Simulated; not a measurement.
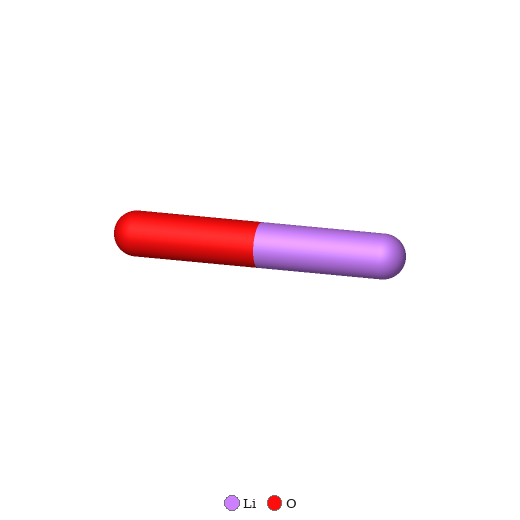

Source: calculation with the program.

Stick drawing of a structure.

The species is neutral and a spin doublet. Geometry: a fixed input geometry, not necessarily a minimum.

### Which formula does it have?

LiO, 2 atoms: 1 lithium and 1 oxygen.

### What is its SMILES?

[Li][O]
